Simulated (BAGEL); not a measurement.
# CH2FNOSi (SMILES O=C=N[SiH2]F): B3LYP/cc-pVDZ (density fitting with qzvpp-jkfit)

Aim: the energy change on altering one bond length of CH2FNOSi at B3LYP/cc-pVDZ (density fitting with qzvpp-jkfit), from 2 runs. 

The calculation is run with BAGEL 1.2.2.

2 further runs of the same task are left out: 2 set aside as unsound or not needed.

### 1 The structure to begin with

CH2FNOSi: 7 atoms, total charge 0, spin state singlet. As SMILES, `O=C=N[SiH2]F`. The shape is that of a PBE0-D4/def2-TZVP optimisation. This is one conformer, not always the lowest.

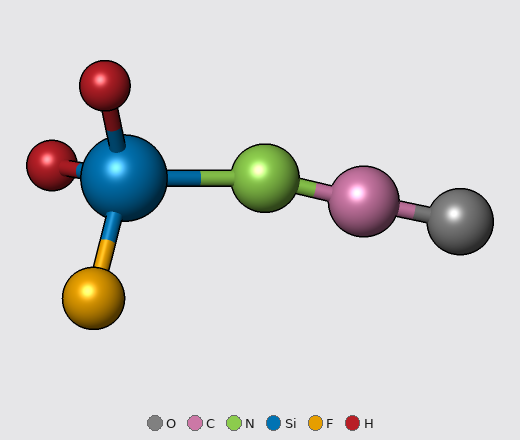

Viewed from a chosen angle; oxygen grey, carbon pink, nitrogen green, silicon blue, fluorine amber, hydrogen red.

### 2 The energy at B3LYP/cc-pVDZ (density fitting with qzvpp-jkfit)

The input, input.json:

```json
{ "bagel": [

{
  "title": "molecule",
  "basis": "cc-pvdz.json",
  "df_basis": "qzvpp-jkfit",
  "angstrom": true,
  "geometry": [
    { "atom": "O", "xyz": [      -0.573800,      -2.908000,      -0.552000 ] },
    { "atom": "C", "xyz": [      -0.306900,      -1.816900,      -0.256100 ] },
    { "atom": "N", "xyz": [      -0.019000,      -0.706200,       0.076100 ] },
    { "atom": "Si", "xyz": [       0.212100,       0.968300,       0.188900 ] },
    { "atom": "F", "xyz": [      -0.420200,       1.671000,      -1.091000 ] },
    { "atom": "H", "xyz": [      -0.490300,       1.470300,       1.384800 ] },
    { "atom": "H", "xyz": [       1.659300,       1.253600,       0.203700 ] }
  ]
},

{ "title": "ks", "xc_func": "b3lyp" },

{ "title": "print", "file": "orbitals.molden", "orbitals": true }

]}
```

The basis set cc-pVDZ is read from a file made from the Basis Set Exchange's data (not shown).

Started as:

```
$ BAGEL_NUM_THREADS=1 BAGEL input.json > input.out
```

What it wrote:

```text
* using 1 threads per process

  ===============================================================
  ===============================================================

  *** Geometry ***

  { "atom" : "O", "xyz" : [     -1.084325,     -5.495324,     -1.043129 ] },
  { "atom" : "C", "xyz" : [     -0.579957,     -3.433443,     -0.483959 ] },
  { "atom" : "N", "xyz" : [     -0.035905,     -1.334525,      0.143808 ] },
  { "atom" : "Si", "xyz" : [      0.400811,      1.829822,      0.356969 ] },
  { "atom" : "F", "xyz" : [     -0.794063,      3.157732,     -2.061691 ] },
  { "atom" : "H", "xyz" : [     -0.926533,      2.778464,      2.616893 ] },
  { "atom" : "H", "xyz" : [      3.135623,      2.368961,      0.384937 ] },

  Number of auxiliary basis functions:      470

  Since a DF basis is specified, we compute 2- and 3-index integrals:
    o Being stored without compression. Storage requirement is 0.027 GB

  Number of basis functions:       84
  Number of electrons      :       46

    * METHOD: MOLECULE                             0.36

  *** Kohn-Sham DFT ***

    * Removing 11806 points whose weight is below 1.00e-10
    * Grid points: 92536

  === Nuclear Repulsion ===
   204.9228988254

       - DIIS with orbital gradients will be used.

  === KS iteration (b3lyp / cc-pvdz.json) ===
      0       -521.41736032          0.10572429           0.49
      1       -424.60471662          0.25227536           0.47
      2       -462.60675431          0.22994030           0.48
      3       -496.71530708          0.19585510           0.48
      4       -532.55343098          0.14038572           0.48
      5       -557.64977519          0.03896178           0.48
      6       -556.45538158          0.06283738           0.48
      7       -558.36378639          0.02286525           0.61
      8       -558.65161285          0.01201291           0.49
      9       -558.73549151          0.00116908           0.47
     10       -558.73584678          0.00087415           0.47
     11       -558.73616142          0.00057467           0.47
     12       -558.73632850          0.00009759           0.47
     13       -558.73633509          0.00001004           0.47
     14       -558.73633512          0.00000666           0.48
     15       -558.73633515          0.00000124           0.48
     16       -558.73633515          0.00000031           0.48
     17       -558.73633515          0.00000020           0.47
     18       -558.73633515          0.00000004           0.47
     19       -558.73633515          0.00000002           0.47
     20       -558.73633515          0.00000000           0.47
    * SCF iteration converged.

    * Permanent dipole moment:
           (   -0.288969,    -0.352015,    -0.462802) a.u.

    * METHOD: KS                                  10.88

    * METHOD: PRINT                                0.03

  ===============================================================
```

Wall time 12 s (1 thread of Arm Neoverse N1, shared host); peak memory 0.38 GiB.

### 3 The distorted shape, same level

The input, input.json:

```json
{ "bagel" : [

{
  "title" : "molecule",
  "basis" : "cc-pvdz.json",
  "df_basis" : "qzvpp-jkfit",
  "angstrom" : true,
  "geometry" : [
    { "atom" : "O", "xyz" : [   -0.707253,   -3.453564,   -0.699954 ] },
    { "atom" : "C", "xyz" : [   -0.306900,   -1.816900,   -0.256100 ] },
    { "atom" : "N", "xyz" : [   -0.019000,   -0.706200,    0.076100 ] },
    { "atom" : "Si", "xyz" : [    0.212100,    0.968300,    0.188900 ] },
    { "atom" : "F", "xyz" : [   -0.420200,    1.671000,   -1.091000 ] },
    { "atom" : "H", "xyz" : [   -0.490300,    1.470300,    1.384800 ] },
    { "atom" : "H", "xyz" : [    1.659300,    1.253600,    0.203700 ] }
  ]
},
{
  "title" : "ks",
  "xc_func" : "b3lyp"
},
{
  "title" : "print",
  "file" : "orbitals.molden",
  "orbitals" : true
}

]}
```

The basis set cc-pVDZ is read from a file made from the Basis Set Exchange's data (not shown).

Started as:

```
$ BAGEL_NUM_THREADS=1 BAGEL input.json > input.out
```

What it wrote:

```text
* using 1 threads per process

  ===============================================================
  ===============================================================

  *** Geometry ***

  { "atom" : "O", "xyz" : [     -1.336514,     -6.526290,     -1.322721 ] },
  { "atom" : "C", "xyz" : [     -0.579957,     -3.433443,     -0.483959 ] },
  { "atom" : "N", "xyz" : [     -0.035905,     -1.334525,      0.143808 ] },
  { "atom" : "Si", "xyz" : [      0.400811,      1.829822,      0.356969 ] },
  { "atom" : "F", "xyz" : [     -0.794063,      3.157732,     -2.061691 ] },
  { "atom" : "H", "xyz" : [     -0.926533,      2.778464,      2.616893 ] },
  { "atom" : "H", "xyz" : [      3.135623,      2.368961,      0.384937 ] },

  Number of auxiliary basis functions:      470

  Since a DF basis is specified, we compute 2- and 3-index integrals:
    o Being stored without compression. Storage requirement is 0.027 GB

  Number of basis functions:       84
  Number of electrons      :       46

    * METHOD: MOLECULE                             0.35

  *** Kohn-Sham DFT ***

    * Removing 11203 points whose weight is below 1.00e-10
    * Grid points: 93139

  === Nuclear Repulsion ===
   192.2497284007

       - DIIS with orbital gradients will be used.

  === KS iteration (b3lyp / cc-pvdz.json) ===
      0       -521.92914104          0.10302920           0.49
      1       -426.19922729          0.25806592           0.47
      2       -493.96256428          0.18017528           0.47
      3       -515.96961845          0.12718911           0.47
      4       -495.16553560          0.14653301           0.47
      5       -555.44620954          0.05149423           0.47
      6       -551.90999447          0.06316995           0.47
      7       -552.96465694          0.07557805           0.47
      8       -558.21098476          0.02113519           0.47
      9       -558.23722413          0.02057794           0.47
     10       -558.27029662          0.01948569           0.47
     11       -558.37368165          0.01576873           0.47
     12       -558.52078297          0.00760734           0.47
     13       -558.55537212          0.00114736           0.47
     14       -558.55622919          0.00030845           0.47
     15       -558.55628937          0.00006029           0.47
     16       -558.55629209          0.00001889           0.47
     17       -558.55629173          0.00003116           0.47
     18       -558.55629226          0.00000191           0.47
     19       -558.55629226          0.00000059           0.47
     20       -558.55629226          0.00000045           0.47
     21       -558.55629226          0.00000006           0.47
     22       -558.55629226          0.00000003           0.51
     23       -558.55629226          0.00000001           0.47
    * SCF iteration converged.

    * Permanent dipole moment:
           (   -0.563951,    -1.531776,    -0.756047) a.u.

    * METHOD: KS                                  12.14

    * METHOD: PRINT                                0.03

  ===============================================================
```

Wall time 13 s (1 thread of Arm Neoverse N1, shared host); peak memory 0.39 GiB.

### 4 What came out

Level: B3LYP/cc-pVDZ (density fitting with qzvpp-jkfit).

| quantity | value |
| --- | --- |
| first shape: total energy | -558.73634 Eh |
| first shape: dipole moment | 1.65 D |
| first shape: HOMO energy | -8.42 eV |
| first shape: LUMO energy | -0.14 eV |
| first shape: HOMO–LUMO gap | 8.28 eV |
| distorted shape: total energy | -558.55629 Eh |
| distorted shape: dipole moment | 4.57 D |
| distorted shape: HOMO energy | -7.39 eV |
| distorted shape: LUMO energy | -1.97 eV |
| distorted shape: HOMO–LUMO gap | 5.42 eV |
| energy change with the O1–C2 bond stretched from 1.162 to 1.742 Å | 4.899 eV |

What this shows: With the O1–C2 bond stretched from 1.162 to 1.742 Å the energy rises by 4.90 eV (473 kJ/mol). The first shape isn't relaxed at this level, so the change isn't measured from a minimum.
